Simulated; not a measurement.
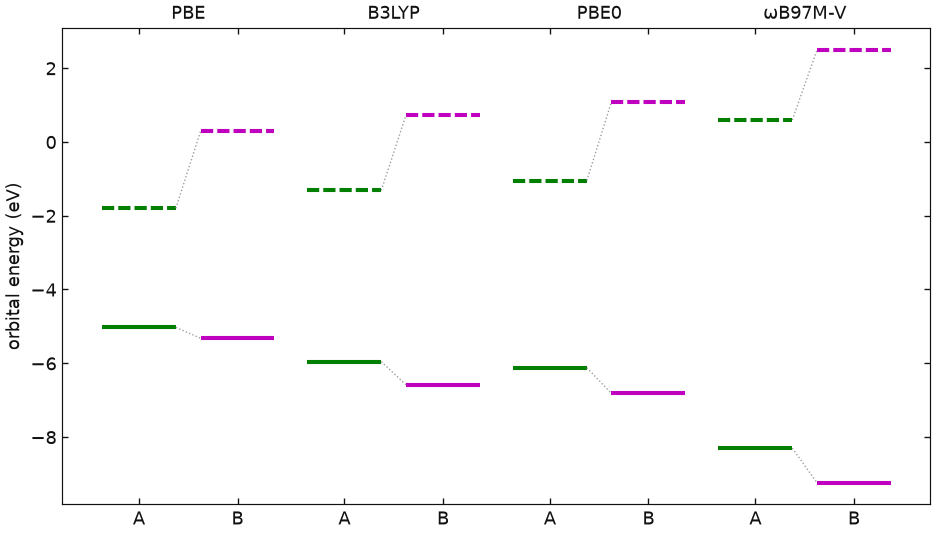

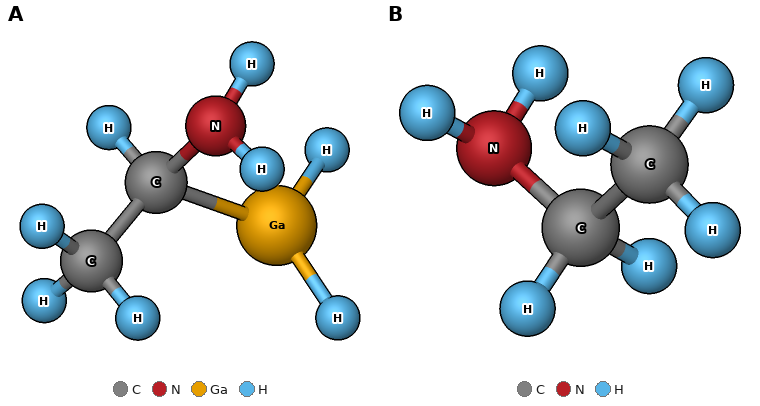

One change: A, C₂H₈GaN (SMILES C[C@@H](N)[GaH2]), becomes B, C₂H₇N (SMILES CCN). GaH₂ on C is replaced by H. HOMO (solid) and LUMO (dashed) computed in def2-TZVPP at PBE0-D4/def2-TZVP geometries, both minima by their frequencies, gas phase. Empty levels above zero depend strongly on the basis.

Q: What does the change do to HOMO and LUMO?

A: PBE: the HOMO falls by 0.30 eV, the LUMO rises by 2.08 eV, and the separation goes from 3.23 to 5.61 eV. B3LYP: the HOMO falls by 0.63 eV, the LUMO rises by 2.04 eV, and the separation goes from 4.65 to 7.32 eV. PBE0: the HOMO falls by 0.70 eV, the LUMO rises by 2.14 eV, and the separation goes from 5.07 to 7.91 eV. ωB97M-V: the HOMO falls by 0.94 eV, the LUMO rises by 1.90 eV, and the separation goes from 8.90 to 11.73 eV.

Q: Do the functionals agree on the effect?

A: They agree on the direction for both levels; the HOMO shift lies between −0.94 and −0.30 eV and the LUMO shift between 1.90 and 2.14 eV, while the separations themselves differ by up to 6.1 eV between functionals.
